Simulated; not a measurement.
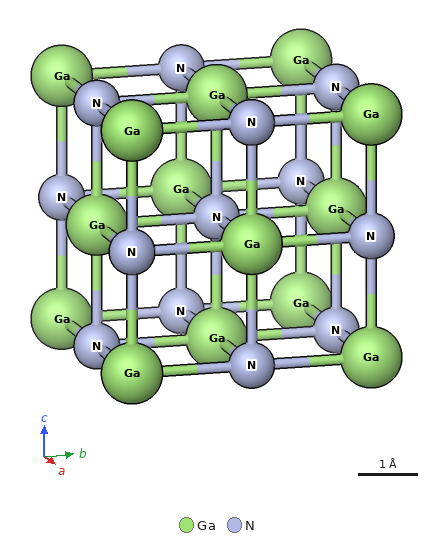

**Figure 1.** The input geometry (ball-and-stick view of the cell 4 times as large as that of the calculation, set on its symmetry axes, seen slightly off an axis). An atom can appear more than once, as a periodic image. Near neighbours in the periodic cell (some may lie outside the picture): Ga has 6 N at 2.13 Å; N has 6 Ga at 2.13 Å.

## Elastic-constant calculation, with input and output: GaN

System: GaN (Fm-3m, 2 atoms in the cell).
Method: DFT PBE, scalar-relativistic, plane waves, PAW, no spin polarisation.

Some settings of this run were made unusual or wrong on purpose.

Input
```yaml
crystal:
  lattice:
    - [0.0, 2.1339, 2.1339]
    - [2.1339, 0.0, 2.1339]
    - [2.1339, 2.1339, 0.0]
  atoms:
    - { symbol: Ga, position: [0.0, 0.0, 0.0] }
    - { symbol: "N", position: [0.5, 0.5, 0.5] }
basis:
  ecutwfc: 420
kpoints:
  mp_grid: { grid: [14, 14, 14] }
hamiltonian:
  xc: pbe
scf:
  occupations: { method: fixed }
  max_iter: 70
  n_extra_bands: 0
output:
  forces: true
  stress: true
  eigenvalues: true
elastic:
  mode: relaxed_ion
  stencil: two_point
```

Hardware: 1 thread of Intel Xeon (Granite Rapids), 160 GiB of memory available, shared host.

Launch command:
```bash
dft run input.yaml --threads 1 --pin off --max-ram 1228MiB --backend cpu --events-out ev --progress --plain --runs-dir out
```

Log
```
scf.n_extra_bands = 0 over 9 filled bands (N_el = 18.0): the run solves 10 bands
Engine: dft, x86_64-unknown-linux-gnu
Pseudopotentials: kind: paw
Pseudopotential: Ga, paw, valence charge 13, recommended cutoff 420 eV (normal), Ga.paw
Pseudopotential: N, paw, valence charge 5, recommended cutoff 420 eV (normal), N.paw
Functional definition: PBE
  parameter kappa = 0.804
  parameter beta = 0.06672455060314922
  exchange = pbe_x(kappa = kappa, mu = beta*pi^2/3)
  correlation = pbe_c(beta = beta)
Crystal: 2 atoms, lattice volume = 19.434 Å³
Basis set: ecut = 420 eV, 339 PW (Γ), exchange–correlation on 48×48×48 points (8 copies of the dense FFT grid, shifted against one another)
Bands: 10, of which v1, the nominal top of the filled ones, is band 9 counted from 1 (8 counted from 0)
Symmetry: 48 space group operations
Space group: Fm-3m (ITA 225), of the structure as read, at distance tolerance 2.7e-5 Å
k-points: 104 of 2744
Non-local potential: Ga, projectors of the file, l = 0: 2, l = 1: 2, l = 2: 3, l = 3: 1
Non-local potential: N, projectors of the file, l = 0: 2, l = 1: 2, l = 2: 1
PAW form: soft (Blöchl's): semilocal exchange-correlation on the pseudo side does not see the compensation charge
PAW one-centre angular grid: Ga, 590 points (default); XC on 64 Gauss nodes
PAW one-centre angular grid: N, 110 points (default); XC on 64 Gauss nodes
Initial density: superposition of atomic densities (neutral atoms: chi_scale 0, normalization atom), corrected by the library's trained network
Initial wavefunctions: pseudopotential atomic-orbital guess
Functional: x = pbe(κ = 0.804, μ = 0.2195149727645171), c = pbe(β = 0.06672455060314922)
SCF iter   1: F=—  HF=-4166.962988 eV  |F-HF|=—  |Δ(HF+E_count)|=         —  Δρ=2.39e-3  dr2=3.85e-4  ethr=1.77e-3  ⟨swp⟩=4.0  Hψ=5156  notcnv=0
preconditioner: auto → none  [insulator: Δε(μ)=0.422 eV  Ē_g=15.029 eV  n_scr=8 (ndim 8)  ℏωp=35.7 eV  f_vac=0.000  ε∞_Penn≈6.7]
SCF iter   2: F=—  HF=-4166.963034 eV  |F-HF|=—  |Δ(HF+E_count)|=   4.58e-5  Δρ=1.18e-3  dr2=9.39e-5  ethr=2.14e-6  ⟨swp⟩=2.1  Hψ=2747  notcnv=0
SCF iter   3: F=—  HF=-4166.963110 eV  |F-HF|=—  |Δ(HF+E_count)|=   7.63e-5  Δρ=7.23e-4  dr2=9.20e-5  ethr=5.22e-7  ⟨swp⟩=2.0  Hψ=2072  notcnv=0
SCF iter   4: F=—  HF=-4166.963084 eV  |F-HF|=—  |Δ(HF+E_count)|=   2.62e-5  Δρ=5.91e-5  dr2=3.54e-7  ethr=5.11e-7  ⟨swp⟩=2.0  Hψ=1430  notcnv=0
SCF iter   5: F=—  HF=-4166.963084 eV  |F-HF|=—  |Δ(HF+E_count)|=   1.89e-7  Δρ=1.56e-5  dr2=1.26e-8  ethr=1.97e-9  ⟨swp⟩=2.0  Hψ=1976  notcnv=0
SCF iter   6: F=—  HF=-4166.963084 eV  |F-HF|=—  |Δ(HF+E_count)|=   2.34e-8  Δρ=5.04e-6  dr2=3.67e-9  ethr=7.02e-11  ⟨swp⟩=2.0  Hψ=1965  notcnv=0
SCF iter   7: F=—  HF=-4166.963084 eV  |F-HF|=—  |Δ(HF+E_count)|=  3.54e-10  Δρ=9.89e-7  dr2=1.46e-10  ethr=2.04e-11  ⟨swp⟩=2.3  Hψ=1958  notcnv=0
SCF iter   8: F=—  HF=-4166.963084 eV  |F-HF|=—  |Δ(HF+E_count)|=  3.09e-11  Δρ=2.33e-7  dr2=9.62e-12  ethr=8.11e-13 (applied; sched 1.00e-12)  ⟨swp⟩=2.0  Hψ=1853  notcnv=0
SCF iter   9: F=—  HF=-4166.963084 eV  |F-HF|=—  |Δ(HF+E_count)|=  9.09e-13  Δρ=4.78e-8  dr2=3.34e-13  ethr=5.35e-14 (applied; sched 1.00e-12)  ⟨swp⟩=2.0  Hψ=1355  notcnv=0
SCF iter  10: F=-4166.963084 eV  HF=-4166.963084 eV  |F-HF|=2.73e-12  |Δ(HF+E_count)|=  1.82e-12  Δρ=2.60e-9  dr2=1.12e-15  ethr=1.00e-12  ⟨swp⟩=4.0  Hψ=4080  notcnv=0
SCF 1 converged in 10 iterations: F = -4166.963084 eV  dr2 = 1.12e-15
  greatest PAW one-centre occupation: 0.997 electrons in one spin orbital (limit 2), on the Ga atom at site 0 (counted from 0), in its partial waves of l = 2
Crystal: 2 atoms, lattice volume = 19.395 Å³
Symmetry: 16 space group operations
k-points: 244 of 2744
Initial density: handed on by an earlier stage of this run
Initial wavefunctions: those handed on with the density
iter 1 solved again at ethr=1.75e-7 eV; its pass at ethr=3.10e-3 eV (dr2=3.16e-5 eV) is discarded
SCF iter   1: F=—  HF=-4166.963026 eV  |F-HF|=—  |Δ(HF+E_count)|=         —  Δρ=4.25e-4  dr2=3.37e-5  ethr=1.75e-7  ⟨swp⟩=2.0  Hψ=16667  notcnv=0
preconditioner: auto → none  [insulator: Δε(μ)=0.421 eV  Ē_g=15.056 eV  n_scr=8 (ndim 8)  ℏωp=35.8 eV  f_vac=0.000  ε∞_Penn≈6.6]
SCF iter   2: F=—  HF=-4166.963018 eV  |F-HF|=—  |Δ(HF+E_count)|=   8.32e-6  Δρ=1.95e-4  dr2=5.63e-6  ethr=1.75e-7  ⟨swp⟩=2.0  Hψ=4419  notcnv=0
SCF iter   3: F=—  HF=-4166.963017 eV  |F-HF|=—  |Δ(HF+E_count)|=   1.40e-6  Δρ=5.20e-5  dr2=2.99e-7  ethr=3.13e-8  ⟨swp⟩=2.1  Hψ=3436  notcnv=0
SCF iter   4: F=—  HF=-4166.963017 eV  |F-HF|=—  |Δ(HF+E_count)|=   2.06e-7  Δρ=1.76e-5  dr2=2.96e-8  ethr=1.66e-9  ⟨swp⟩=2.1  Hψ=4401  notcnv=0
SCF iter   5: F=—  HF=-4166.963017 eV  |F-HF|=—  |Δ(HF+E_count)|=   5.21e-9  Δρ=3.37e-6  dr2=7.10e-10  ethr=1.65e-10  ⟨swp⟩=2.1  Hψ=4400  notcnv=0
SCF iter   6: F=—  HF=-4166.963017 eV  |F-HF|=—  |Δ(HF+E_count)|=  5.77e-10  Δρ=2.49e-7  dr2=4.10e-12  ethr=3.94e-12  ⟨swp⟩=2.4  Hψ=4387  notcnv=0
SCF iter   7: F=—  HF=-4166.963017 eV  |F-HF|=—  |Δ(HF+E_count)|=    0.00e0  Δρ=3.98e-8  dr2=1.08e-13  ethr=2.28e-14 (applied; sched 1.00e-12)  ⟨swp⟩=2.0  Hψ=3358  notcnv=0
SCF iter   8: F=-4166.963017 eV  HF=-4166.963017 eV  |F-HF|=1.82e-12  |Δ(HF+E_count)|=    0.00e0  Δρ=1.71e-9  dr2=3.55e-16  ethr=1.00e-12  ⟨swp⟩=3.9  Hψ=8635  notcnv=0
SCF 2 converged in 8 iterations: F = -4166.963017 eV  dr2 = 3.55e-16
Crystal: 2 atoms, lattice volume = 19.472 Å³
Basis set: ecut = 420 eV, 347 PW (Γ), exchange–correlation on 48×48×48 points (8 copies of the dense FFT grid, shifted against one another)
iter 1 solved again at ethr=3.36e-9 eV; its pass at ethr=3.10e-3 eV (dr2=6.05e-7 eV) is discarded
SCF iter   1: F=—  HF=-4166.962913 eV  |F-HF|=—  |Δ(HF+E_count)|=         —  Δρ=3.85e-4  dr2=6.06e-7  ethr=3.36e-9  ⟨swp⟩=1.7  Hψ=15791  notcnv=0
preconditioner: auto → none  [insulator: Δε(μ)=0.396 eV  Ē_g=15.021 eV  n_scr=8 (ndim 8)  ℏωp=35.7 eV  f_vac=0.000  ε∞_Penn≈6.6]
SCF iter   2: F=—  HF=-4166.963003 eV  |F-HF|=—  |Δ(HF+E_count)|=   8.97e-5  Δρ=1.93e-4  dr2=1.53e-7  ethr=3.36e-9  ⟨swp⟩=1.0  Hψ=2440  notcnv=0
SCF iter   3: F=—  HF=-4166.963033 eV  |F-HF|=—  |Δ(HF+E_count)|=   2.99e-5  Δρ=1.95e-5  dr2=6.09e-8  ethr=8.53e-10  ⟨swp⟩=2.0  Hψ=3273  notcnv=0
SCF iter   4: F=—  HF=-4166.963033 eV  |F-HF|=—  |Δ(HF+E_count)|=   3.48e-8  Δρ=7.87e-7  dr2=7.34e-11  ethr=3.39e-10  ⟨swp⟩=2.3  Hψ=3865  notcnv=0
SCF iter   5: F=—  HF=-4166.963033 eV  |F-HF|=—  |Δ(HF+E_count)|=  3.64e-11  Δρ=2.61e-7  dr2=7.62e-12  ethr=4.08e-13 (applied; sched 1.00e-12)  ⟨swp⟩=2.0  Hψ=4634  notcnv=0
SCF iter   6: F=—  HF=-4166.963033 eV  |F-HF|=—  |Δ(HF+E_count)|=  9.09e-13  Δρ=1.15e-7  dr2=5.35e-13  ethr=4.23e-14 (applied; sched 1.00e-12)  ⟨swp⟩=2.6  Hψ=4539  notcnv=0
SCF iter   7: F=-4166.963033 eV  HF=-4166.963033 eV  |F-HF|=1.82e-12  |Δ(HF+E_count)|=  1.82e-12  Δρ=8.47e-9  dr2=5.29e-15  ethr=1.00e-12  ⟨swp⟩=4.0  Hψ=9961  notcnv=0
SCF 3 converged in 7 iterations: F = -4166.963033 eV  dr2 = 5.29e-15
Symmetry: 8 space group operations
k-points: 428 of 2744
iter 1 solved again at ethr=1.79e-8 eV; its pass at ethr=3.10e-3 eV (dr2=3.22e-6 eV) is discarded
SCF iter   1: F=—  HF=-4166.963050 eV  |F-HF|=—  |Δ(HF+E_count)|=         —  Δρ=2.19e-4  dr2=4.16e-6  ethr=1.79e-8  ⟨swp⟩=2.0  Hψ=29379  notcnv=0
preconditioner: auto → none  [insulator: Δε(μ)=0.410 eV  Ē_g=15.038 eV  n_scr=8 (ndim 8)  ℏωp=35.7 eV  f_vac=0.000  ε∞_Penn≈6.6]
SCF iter   2: F=—  HF=-4166.963048 eV  |F-HF|=—  |Δ(HF+E_count)|=   1.43e-6  Δρ=9.58e-5  dr2=6.77e-7  ethr=1.79e-8  ⟨swp⟩=2.1  Hψ=7362  notcnv=0
SCF iter   3: F=—  HF=-4166.963048 eV  |F-HF|=—  |Δ(HF+E_count)|=   3.18e-7  Δρ=7.47e-6  dr2=2.01e-9  ethr=3.76e-9  ⟨swp⟩=2.0  Hψ=7212  notcnv=0
SCF iter   4: F=—  HF=-4166.963048 eV  |F-HF|=—  |Δ(HF+E_count)|=   2.51e-9  Δρ=2.18e-6  dr2=9.11e-10  ethr=1.12e-11  ⟨swp⟩=2.0  Hψ=8054  notcnv=0
SCF iter   5: F=—  HF=-4166.963048 eV  |F-HF|=—  |Δ(HF+E_count)|=  3.31e-10  Δρ=3.61e-7  dr2=1.34e-11  ethr=5.06e-12  ⟨swp⟩=2.0  Hψ=7711  notcnv=0
SCF iter   6: F=—  HF=-4166.963048 eV  |F-HF|=—  |Δ(HF+E_count)|=  3.64e-12  Δρ=7.50e-8  dr2=4.34e-13  ethr=7.47e-14 (applied; sched 1.00e-12)  ⟨swp⟩=2.0  Hψ=5945  notcnv=0
SCF iter   7: F=-4166.963048 eV  HF=-4166.963048 eV  |F-HF|=1.82e-12  |Δ(HF+E_count)|=  1.82e-12  Δρ=1.92e-8  dr2=3.92e-14  ethr=1.00e-12  ⟨swp⟩=4.1  Hψ=17552  notcnv=0
SCF 4 converged in 7 iterations: F = -4166.963048 eV  dr2 = 3.92e-14
iter 1 solved again at ethr=1.64e-12 eV; its pass at ethr=3.10e-3 eV (dr2=2.96e-10 eV) is discarded
SCF iter   1: F=—  HF=-4166.963048 eV  |F-HF|=—  |Δ(HF+E_count)|=         —  Δρ=2.82e-6  dr2=2.24e-10  ethr=1.64e-12  ⟨swp⟩=2.7  Hψ=30887  notcnv=0
preconditioner: auto → none  [insulator: Δε(μ)=0.409 eV  Ē_g=15.038 eV  n_scr=8 (ndim 8)  ℏωp=35.7 eV  f_vac=0.000  ε∞_Penn≈6.6]
SCF iter   2: F=—  HF=-4166.963048 eV  |F-HF|=—  |Δ(HF+E_count)|=   4.16e-7  Δρ=1.52e-6  dr2=6.92e-11  ethr=1.25e-12  ⟨swp⟩=2.1  Hψ=7929  notcnv=0
SCF iter   3: F=—  HF=-4166.963048 eV  |F-HF|=—  |Δ(HF+E_count)|=  2.36e-10  Δρ=3.25e-7  dr2=3.94e-12  ethr=3.84e-13 (applied; sched 1.00e-12)  ⟨swp⟩=2.0  Hψ=8132  notcnv=0
SCF iter   4: F=—  HF=-4166.963048 eV  |F-HF|=—  |Δ(HF+E_count)|=  1.00e-11  Δρ=5.99e-8  dr2=2.40e-13  ethr=2.19e-14 (applied; sched 1.00e-12)  ⟨swp⟩=2.0  Hψ=8132  notcnv=0
SCF iter   5: F=-4166.963048 eV  HF=-4166.963048 eV  |F-HF|=0.00e0  |Δ(HF+E_count)|=    0.00e0  Δρ=2.25e-8  dr2=9.39e-14  ethr=1.00e-12  ⟨swp⟩=4.4  Hψ=17666  notcnv=0
SCF 5 converged in 5 iterations: F = -4166.963048 eV  dr2 = 9.39e-14
SCF converged after 10 iterations
Free energy (F): -4166.963084 eV
Harris-Foulkes:  -4166.963084 eV  (|F-HF|=2.73e-12)
Internal energy: -4166.963084 eV  (E = F + TS)
E sigma→0 (E₀):  -4166.963084 eV
Fermi energy:    12.671642 eV
--- Per-component energies (eV) ---
  E_band       = 39.081294
  E_kinetic    = 246.959490
  E_local      = -1691.099581  (includes V_loc(G=0)·N_el)
  E_nonlocal   = 477.013515
  E_hartree    = 791.734370
  E_xc         = -128.150061
  E_vxc        = -133.519233  (∫ρ·V_xc dr)
  E_paw        = -2123.896174  (= ΣΔE_a)
  E_vpaw       = -443.741467  (= ΣTr[D̂ρ^β])
  E_aug_tail   = -0.000170  (compensation charges beyond the density's cutoff)
  E_ewald      = -1739.524473
  E_smearing   = -0.000000  (= −TS)
  E_closure    = -0.000000  (closes the sum)
  Σ components = -4166.963084   (vs F -4166.963084, Δ=0.00e0)
--- Forces (eV/Å), atoms counted from 1 ---
  atom   1  Ga    -0.00000000     0.00000000     0.00000000
  atom   2  N      0.00000000    -0.00000000    -0.00000000
  max |Σ_I F_I| component: 7.10e-30 eV/Å
--- Stress (GPa, compression-positive) ---
        0.061196       0.000000      -0.000000
        0.000000       0.061196       0.000000
        0.000000       0.000000       0.061196
  P = ⅓ Tr σ = 0.0612 GPa (0.612 kbar)
--- Band table (eV; the first three rows and the last of 104) ---
  k-point 0: bands = ["-4.3400", "-1.3903", "-1.3903", "-1.3903", "-1.3022", "-1.3022", "12.1882", "12.1882", "12.1882", "14.5738"]
  k-point 1: bands = ["-4.2435", "-1.3938", "-1.3849", "-1.3849", "-1.3090", "-1.3090", "11.4754", "12.1973", "12.1973", "15.1805"]
  k-point 2: bands = ["-3.9589", "-1.4032", "-1.3817", "-1.3817", "-1.3155", "-1.3155", "10.1374", "12.2272", "12.2272", "16.1821"]
  k-point 103: bands = ["-2.6822", "-1.4250", "-1.3566", "-1.3334", "-1.1328", "1.3799", "7.0862", "7.9288", "8.1718", "17.2554"]
--- Elastic constants: 2 strain directions × 2 members + reference (group order 48) ---
  dense FFT box of the reference and of every strained cell: 24×24×24
  strains applied: 11, 23; error gains: componentwise 1.00 (the most a stress slope's error grows in a printed constant), spectral 1.73 (1 for all six strains in a standard setting)
  C = ∂σ_k/∂η_j (tension-positive GPa; Voigt order 11 22 33 23 13 12):
       316.097    156.814    156.814     -0.000     -0.000      0.000
       156.814    316.097    156.814      0.000      0.000     -0.000
       156.814    156.814    316.097      0.000     -0.000     -0.000
         0.000      0.000      0.000    205.416     -0.000     -0.000
         0.000     -0.000     -0.000      0.000    205.416      0.000
        -0.000      0.000     -0.000     -0.000     -0.000    205.416
  reference stress σ⁰ (GPa):     -0.061     -0.061     -0.061     -0.000      0.000     -0.000
  C* (energy form; C + prestress term) asymmetry max|C*_kj − C*_jk| = 8.527e-14 GPa — a small one proves nothing (zero by symmetry where the batch's group is 432, −43m or m−3m); a large one is finite-difference/SCF noise where every solve meets its electron count
  moduli (Voigt/Reuss/Hill, GPa): K = 209.91/209.91/209.91   G = 155.11/125.89/140.50   E = 344.61   ν = 0.226
  mechanically stable: yes (min eigenvalue of sym C = 159.28 GPa)
  strain η (Voigt 11):  stress-route row diagonal C_11 = 316.10 GPa, energy-path curvature d²(F+E_count+ΔE)/dδ²/Ω₀ = 316.25 GPa
         δ    σ_11 (GPa)             F (eV)   n_scf  n_hpsi   n_pw
    -2.000e-3      -0.7006       -4166.9630169       8   53613    388   relax 0 steps, max|allowed force component| 3.35e-30 eV/Å
     2.000e-3       0.5638       -4166.9630330       7   48423    392   relax 0 steps, max|allowed force component| 3.35e-30 eV/Å
  strain η (Voigt 23):  stress-route row diagonal C_44 = 205.42 GPa, energy-path curvature d²(F+E_count+ΔE)/dδ²/Ω₀ = 206.63 GPa
         δ    σ_23 (GPa)             F (eV)   n_scf  n_hpsi   n_pw
    -2.000e-3      -0.4108       -4166.9630479       7   90071    392   relax 0 steps, max|allowed force component| 2.56e-30 eV/Å
     2.000e-3       0.4108       -4166.9630479       5   79596    392   relax 0 steps, max|allowed force component| 5.52e-30 eV/Å
```

File elastic.tsv
```
# convention: tension-positive GPa; Voigt order 11 22 33 23 13 12; engineering shear strains; stresses and constants hold the Pulay correction, whose part of sigma0, of c and of each member's stress the lines and columns named pulay_correction_..._gpa give (of c_energy it is that of c and, on the columns of strains 1 to 3, that of sigma0; of a layer's constants it is that of c in the plane, times a tenth of its plane spacing in ang); where a line pulay_correction_withheld stands none holds it
# sigma0_gpa = -6.1196027264e-2 -6.1196027264e-2 -6.1196027264e-2 -2.7793334197e-16 2.3161111831e-16 -2.8951389788e-16
# pulay_correction_sigma0_gpa = -6.1612529097e-1 -6.1612529097e-1 -6.1612529097e-1 -0.0000000000e0 -7.2378474470e-19 9.0473093088e-19
# c_energy_asymmetry_gpa = 8.5265128291e-14
# group_order = 48
# error_gain_componentwise = 1.0000000000e0	error_gain_spectral = 1.7320508076e0
# k_voigt_gpa = 2.0990818841e2	k_reuss_gpa = 2.0990818841e2	k_hill_gpa = 2.0990818841e2
# g_voigt_gpa = 1.5510597714e2	g_reuss_gpa = 1.2589042716e2	g_hill_gpa = 1.4049820215e2
# youngs_gpa = 3.4460875351e2	poisson = 2.2638136375e-1
# min_eigenvalue_gpa = 1.5928294890e2	stable = true
# k	c_k1_gpa	c_k2_gpa	c_k3_gpa	c_k4_gpa	c_k5_gpa	c_k6_gpa	c_energy_k1_gpa	c_energy_k2_gpa	c_energy_k3_gpa	c_energy_k4_gpa	c_energy_k5_gpa	c_energy_k6_gpa	pulay_correction_c_k1_gpa	pulay_correction_c_k2_gpa	pulay_correction_c_k3_gpa	pulay_correction_c_k4_gpa	pulay_correction_c_k5_gpa	pulay_correction_c_k6_gpa
1	3.1609682101e2	1.5681387211e2	1.5681387211e2	-1.7386903831e-69	-2.5410988418e-21	2.5410988418e-21	3.1603562499e2	1.5675267608e2	1.5675267608e2	-1.7386903831e-69	-2.5410988418e-21	2.5410988418e-21	7.5868312833e-1	4.9986828941e-1	4.9986828941e-1	6.3527471044e-22	-1.0587911841e-22	-7.4115382885e-22
2	1.5681387211e2	3.1609682101e2	1.5681387211e2	2.5410988418e-21	1.6940658945e-21	-8.4703294725e-22	1.5675267608e2	3.1603562499e2	1.5675267608e2	2.5410988418e-21	1.6940658945e-21	-8.4703294725e-22	4.9986828941e-1	7.5868312833e-1	4.9986828941e-1	-3.1763735522e-22	8.4703294725e-22	-3.1763735522e-22
3	1.5681387211e2	1.5681387211e2	3.1609682101e2	2.5410988418e-21	-2.5410988418e-21	-5.0821976835e-21	1.5675267608e2	1.5675267608e2	3.1603562499e2	2.5410988418e-21	-2.5410988418e-21	-5.0821976835e-21	4.9986828941e-1	4.9986828941e-1	7.5868312833e-1	-3.1763735522e-22	-1.0587911841e-22	-7.1059392338e-38
4	0.0000000000e0	0.0000000000e0	0.0000000000e0	2.0541564559e2	-3.9443045261e-30	-1.5777218104e-30	-2.7793334197e-16	-2.7793334197e-16	-2.7793334197e-16	2.0541564559e2	-3.9443045261e-30	-1.5777218104e-30	0.0000000000e0	0.0000000000e0	0.0000000000e0	-2.9859363283e-1	2.0800043399e-32	-1.0963415587e-32
5	4.3476878403e-62	-5.6051938573e-45	-5.8787723737e-31	3.9443045261e-31	2.0541564559e2	1.2659716573e-30	2.3161111831e-16	2.3161111831e-16	2.3161111831e-16	3.9443045261e-31	2.0541564559e2	1.2659716573e-30	1.4456649147e-64	2.1895288505e-47	-1.9547711967e-33	1.2591332728e-81	-2.9859363283e-1	-1.8402253398e-33
6	-4.9085803572e-30	4.9085795122e-30	-7.0064923216e-46	-1.2621774484e-29	-2.8110217648e-46	2.0541564559e2	-2.8951389788e-16	-2.8951389788e-16	-2.8951389788e-16	-1.2621774484e-29	-2.8110217648e-46	2.0541564559e2	-1.3739534881e-37	-3.0814879110e-33	7.5974703137e-65	-4.9303806576e-32	4.9303806576e-32	-2.9859363283e-1
```

Outcome

- outcome: converged
- space group (tolerance 0.01 Å): Fm-3m (225)
- electrons treated: 18
- free energy: −4166.9631 eV
- Fermi energy: 12.672 eV
- gap on the k-point mesh: 0.42 eV
- pressure: 0.06 GPa
- bulk modulus (Hill): 209.9 GPa
- shear modulus (Hill): 140.5 GPa
- largest force (length of the vector): under 0.001 eV/Å
- elastic stability: stable
- wall time: 12 s
- peak memory: 0.45 GiB

What went wrong

Some settings of this run were drawn to be unusual or wrong. It converged; results that depend on the unusual settings are not reference values.
